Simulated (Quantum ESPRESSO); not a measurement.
# Magnetic state of FeCO3 (Siderite) from several starts

Does FeCO3 (Siderite) prefer parallel or opposed moments?

Program: Quantum ESPRESSO 7.5. Level of theory: PBEsol; plane waves with GBRV 1.5 PBEsol potentials, no spin-orbit coupling. Results are calculated unless marked as measured.

**1. The starting structure**

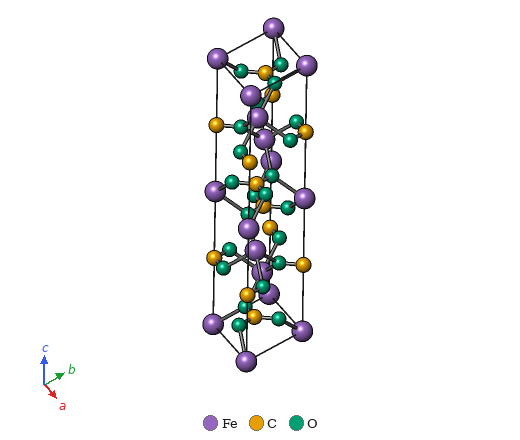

Start, viewed slightly off an axis; iron purple, carbon orange, oxygen teal. This picture shows the conventional cell, with its axes. Bonds to atoms that aren't drawn are left out. Some periodic images of atoms are drawn too.

The cell comes from the Crystallography Open Database.

**2. Run 1, typed as ferro ++**

The signs are those of the starting moments on the seeded atoms, the atoms that are given a moment.

Contents of pw.in:

```
&CONTROL
  calculation = 'scf'
  prefix = 'pwscf'
  outdir = './tmp'
  pseudo_dir = './pseudo'
  disk_io = 'nowf'
/
&SYSTEM
  ibrav = 0
  celldm(1) = 8
  nat = 10
  ntyp = 3
  ecutwfc = 40
  ecutrho = 280
  nbnd = 55
  occupations = 'smearing'
  smearing = 'fd'
  degauss = 0.00367493
  nspin = 2
  starting_magnetization(1) = 0.25
  starting_magnetization(2) = 0
  starting_magnetization(3) = 0
/
&ELECTRONS
  conv_thr = 2d-08
  electron_maxstep = 150
  mixing_beta = 0.3
/
ATOMIC_SPECIES
Fe     55.8450 fe_pbesol_v1.5.uspp.F.UPF
C      12.0110 c_pbesol_v1.2.uspp.F.UPF
O      15.9990 o_pbesol_v1.2.uspp.F.UPF
CELL_PARAMETERS alat
   0.5537724300333    0.3197206615555    1.2104483214035
  -0.5537724300333    0.3197206615555    1.2104483214035
   0.0000000000000   -0.6394413230874    1.2104483214035
ATOMIC_POSITIONS crystal
Fe      0.0000000000    0.0000000000    0.0000000000
Fe      0.5000000000    0.5000000000    0.5000000000
C       0.2500000000    0.2500000000    0.2500000000
C       0.7500000000    0.7500000000    0.7500000000
O       0.5243000000    0.9757000000    0.2500000000
O       0.2500000000    0.5243000000    0.9757000000
O       0.9757000000    0.2500000000    0.5243000000
O       0.4757000000    0.0243000000    0.7500000000
O       0.7500000000    0.4757000000    0.0243000000
O       0.0243000000    0.7500000000    0.4757000000
K_POINTS automatic
6 6 6 0 0 0
```

The run is started by

```console
$ OMP_NUM_THREADS=1 mpirun -n 4 pw.x -nk 4 -in pw.in > pw.out
```

The log of the run:

```text
Program PWSCF v.7.5 starts

     Message from routine setup:
     using ibrav=0 with symmetry is DISCOURAGED, use correct ibrav instead

     K-points division:     npool     =       4
     Subspace diagonalization in iterative solution of the eigenvalue problem:

     G-vector sticks info
     --------------------
     sticks:   dense  smooth     PW     G-vecs:    dense   smooth      PW
     Sum        1979    1125    347                52095    22497    3837

     Using Slab Decomposition

     bravais-lattice index     =            0
     lattice parameter (alat)  =       8.0000  a.u.
     unit-cell volume          =     658.3692 (a.u.)^3
     number of atoms/cell      =           10
     number of atomic types    =            3
     number of electrons       =        76.00
     number of Kohn-Sham states=           55
     kinetic-energy cutoff     =      40.0000  Ry
     charge density cutoff     =     280.0000  Ry
     scf convergence threshold =      2.0E-08
     mixing beta               =       0.3000
     number of iterations used =            8  plain     mixing
     Exchange-correlation= SLA  PW   PSX  PSC
                           (   1   4  10   8   0   0   0)

     celldm(1)=   8.000000  celldm(2)=   0.000000  celldm(3)=   0.000000
     celldm(4)=   0.000000  celldm(5)=   0.000000  celldm(6)=   0.000000

     crystal axes: (cart. coord. in units of alat)
               a(1) = (   0.553772   0.319721   1.210448 )
               a(2) = (  -0.553772   0.319721   1.210448 )
               a(3) = (   0.000000  -0.639441   1.210448 )

     reciprocal axes: (cart. coord. in units 2 pi/alat)
               b(1) = (  0.902898  0.521288  0.275380 )
               b(2) = ( -0.902898  0.521288  0.275380 )
               b(3) = (  0.000000 -1.042577  0.275380 )

     PseudoPot. # 1 for Fe read from file:
     fe_pbesol_v1.5.uspp.F.UPF
     Pseudo is Ultrasoft + core correction, Zval = 16.0
     Generated by new atomic code, or converted to UPF format
     Using radial grid of  861 points,  6 beta functions with:
                l(1) =   0
                l(2) =   0
                l(3) =   1
                l(4) =   1
                l(5) =   2
                l(6) =   2
     Q(r) pseudized with  8 coefficients,  rinner =    1.000   1.000   1.000
                                                       1.000   1.000

     PseudoPot. # 2 for C  read from file:
     c_pbesol_v1.2.uspp.F.UPF
     Pseudo is Ultrasoft + core correction, Zval =  4.0
     Generated by new atomic code, or converted to UPF format
     Using radial grid of  721 points,  4 beta functions with:
                l(1) =   0
                l(2) =   0
                l(3) =   1
                l(4) =   1
     Q(r) pseudized with  8 coefficients,  rinner =    1.100   1.100   1.100

     PseudoPot. # 3 for O  read from file:
     o_pbesol_v1.2.uspp.F.UPF
     Pseudo is Ultrasoft + core correction, Zval =  6.0
     Generated by new atomic code, or converted to UPF format
     Using radial grid of  737 points,  5 beta functions with:
                l(1) =   0
                l(2) =   0
                l(3) =   1
                l(4) =   1
                l(5) =   2
     Q(r) pseudized with  8 coefficients,  rinner =    0.900   0.900   0.900
                                                       0.900   0.900

     atomic species   valence    mass     pseudopotential
     Fe               16.00    55.84500     Fe( 1.00)
     C                 4.00    12.01100     C ( 1.00)
     O                 6.00    15.99900     O ( 1.00)

     Starting magnetic structure
     atomic species   magnetization
     Fe              0.250
     C               0.000
     O               0.000

     12 Sym. Ops., with inversion, found ( 6 have fractional translation)

   Cartesian axes

     site n.     atom                  positions (alat units)
         1        Fe     tau(   1) = (   0.0000000   0.0000000   0.0000000  )
         2        Fe     tau(   2) = (   0.0000000   0.0000000   1.8156725  )
         3        C      tau(   3) = (   0.0000000   0.0000000   0.9078362  )
         4        C      tau(   4) = (   0.0000000   0.0000000   2.7235087  )
         5        O      tau(   5) = (  -0.2499729   0.3197207   2.1182846  )
         6        O      tau(   6) = (  -0.1518998  -0.3763432   2.1182846  )
         7        O      tau(   7) = (   0.4018727   0.0566225   2.1182846  )
         8        O      tau(   8) = (   0.2499729  -0.3197207   1.5130604  )
         9        O      tau(   9) = (   0.1518998   0.3763432   1.5130604  )
        10        O      tau(  10) = (  -0.4018727  -0.0566225   1.5130604  )

     number of k points=    32  Fermi-Dirac smearing, width (Ry)=  0.0037
                       cart. coord. in units 2pi/alat
        k(    1) = (   0.0000000   0.0000000   0.0000000), wk =   0.0046296
        k(    2) = (   0.0000000  -0.1737628   0.0458967), wk =   0.0277778
        k(    3) = (   0.0000000  -0.3475256   0.0917934), wk =   0.0277778
        k(    4) = (  -0.0000000   0.5212884  -0.1376900), wk =   0.0138889
        k(    5) = (  -0.1504830  -0.0868814   0.0917934), wk =   0.0277778
        [... 27 further k-points ...]

     Dense  grid:    52095 G-vectors     FFT dimensions: (  60,  60,  60)

     Smooth grid:    22497 G-vectors     FFT dimensions: (  48,  48,  48)

     Check: negative core charge=   -0.000026
     Generating pointlists ...
     new r_m :   0.2088 (alat units)  1.6706 (a.u.) for type    1
     new r_m :   0.1253 (alat units)  1.0025 (a.u.) for type    2
     new r_m :   0.1253 (alat units)  1.0025 (a.u.) for type    3

     Initial potential from superposition of free atoms

     starting charge      73.9999, renormalised to      76.0000
     Starting wfcs are   58 randomized atomic wfcs

     Self-consistent Calculation

     iteration #  1     ecut=    40.00 Ry     beta= 0.30
     Davidson diagonalization with overlap
     ethr =  1.00E-02,  avg # of iterations =  6.0

     Threshold (ethr) on eigenvalues was too large:
     Diagonalizing with lowered threshold

     Davidson diagonalization with overlap
     ethr =  8.11E-04,  avg # of iterations =  1.3

     total energy              =    -716.65471911 Ry
     estimated scf accuracy    <       0.59612092 Ry

     total magnetization       =     8.00 Bohr mag/cell
     absolute magnetization    =     8.00 Bohr mag/cell

     iteration #  2     ecut=    40.00 Ry     beta= 0.30
     Davidson diagonalization with overlap
     ethr =  7.84E-04,  avg # of iterations =  2.8

     total energy              =    -716.71024534 Ry
     estimated scf accuracy    <       0.08569767 Ry

     total magnetization       =     8.00 Bohr mag/cell
     absolute magnetization    =     8.00 Bohr mag/cell

     iteration #  3     ecut=    40.00 Ry     beta= 0.30
     Davidson diagonalization with overlap
     ethr =  1.13E-04,  avg # of iterations =  4.4

     total energy              =    -716.71506777 Ry
     estimated scf accuracy    <       0.02662740 Ry

     total magnetization       =     8.00 Bohr mag/cell
     absolute magnetization    =     8.00 Bohr mag/cell

     [... further iterations left out ...]

     iteration # 11     ecut=    40.00 Ry     beta= 0.30
     Davidson diagonalization with overlap
     ethr =  8.82E-09,  avg # of iterations =  2.0

     total energy              =    -716.71750395 Ry
     estimated scf accuracy    <       0.00000069 Ry

     total magnetization       =     8.00 Bohr mag/cell
     absolute magnetization    =     8.01 Bohr mag/cell

     iteration # 12     ecut=    40.00 Ry     beta= 0.30
     Davidson diagonalization with overlap
     ethr =  9.06E-10,  avg # of iterations =  2.0

     total energy              =    -716.71750459 Ry
     estimated scf accuracy    <       0.00000022 Ry

     total magnetization       =     8.00 Bohr mag/cell
     absolute magnetization    =     8.01 Bohr mag/cell

     iteration # 13     ecut=    40.00 Ry     beta= 0.30
     Davidson diagonalization with overlap
     ethr =  2.84E-10,  avg # of iterations =  1.4

     total energy              =    -716.71750482 Ry
     estimated scf accuracy    <       0.00000008 Ry

     total magnetization       =     8.00 Bohr mag/cell
     absolute magnetization    =     8.01 Bohr mag/cell

     iteration # 14     ecut=    40.00 Ry     beta= 0.30
     Davidson diagonalization with overlap
     ethr =  1.05E-10,  avg # of iterations =  2.0

     Magnetic moment per site  (integrated on atomic sphere of radius R)
     atom   1 (R=0.209)  charge= 13.4916  magn=  3.4162
     atom   2 (R=0.209)  charge= 13.4916  magn=  3.4162
     atom   3 (R=0.125)  charge=  1.3050  magn=  0.0102
     atom   4 (R=0.125)  charge=  1.3050  magn=  0.0102
     atom   5 (R=0.125)  charge=  3.2952  magn=  0.0651
     atom   6 (R=0.125)  charge=  3.2952  magn=  0.0651
     atom   7 (R=0.125)  charge=  3.2952  magn=  0.0651
     atom   8 (R=0.125)  charge=  3.2952  magn=  0.0651
     atom   9 (R=0.125)  charge=  3.2952  magn=  0.0651
     atom  10 (R=0.125)  charge=  3.2952  magn=  0.0651

     End of self-consistent calculation

     [... lines left out ...]
     the Fermi energy is     9.5289 ev

!    total energy              =    -716.71750514 Ry
     estimated scf accuracy    <          3.0E-09 Ry
     smearing contrib. (-TS)   =      -0.00639571 Ry
     internal energy E=F+TS    =    -716.71110943 Ry

     The total energy is F=E-TS. E is the sum of the following terms:
     one-electron contribution =    -397.85614804 Ry
     hartree contribution      =     235.64459874 Ry
     xc contribution           =    -108.47582755 Ry
     ewald contribution        =    -446.02373258 Ry

     total magnetization       =     8.00 Bohr mag/cell
     absolute magnetization    =     8.01 Bohr mag/cell

     convergence has been achieved in  14 iterations

=------------------------------------------------------------------------------=
   JOB DONE.
=------------------------------------------------------------------------------=
```

The job ended after 86 s (4 MPI ranks of Intel Xeon Platinum 8488C (Sapphire Rapids), shared host; peak memory 0.65 GiB).

Spin moment in the atom's sphere by atom:

```tsv
atom	spin moment in the atom's sphere (μB)
Fe1	3.42
Fe2	3.42
C3	0.01
C4	0.01
O5	0.07
O6	0.07
O7	0.07
O8	0.07
O9	0.07
O10	0.07
```

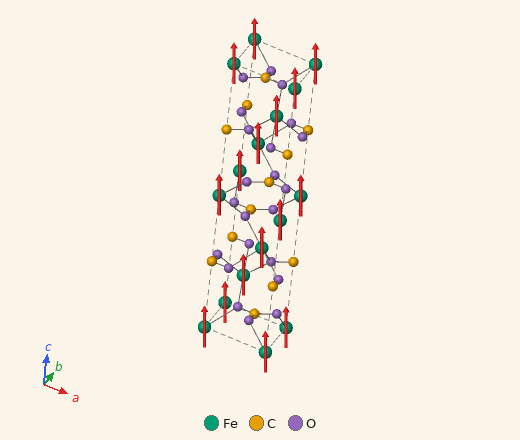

Spin moment in the atom's sphere as arrows, the longest 3.42 μB. Up and down stand for the sign. Arrows give size and sign along the axis of quantisation, drawn up and down the page. Bonds to atoms that aren't drawn are left out. Some periodic images of atoms are drawn too.

This step gave:

| Item | Value |
| --- | --- |
| smearing term TS | 0.08702 eV |
| magnetization | 8 μB |
| absolute magnetization | 8.014 μB |
| final state | ferromagnetic |

(Continued in part 2 of 2.)

[Logs and program files are shortened in this print: banners, set-up blocks, solver, clock and traceback lines can be left out without a mark of their own.]

[Logs are printed without paths, hosts, clocks, repeated set-up lines and the standing remarks that a program may print on its own settings, such as how far it seeks lower states.]

[Hosts, paths, dates, database ids (printed as entryN), source tags and the programs' standing remarks are cut or masked in the printed files.]

[Where a cell is said to come from a database of computed structures, the database is the Materials Project.]
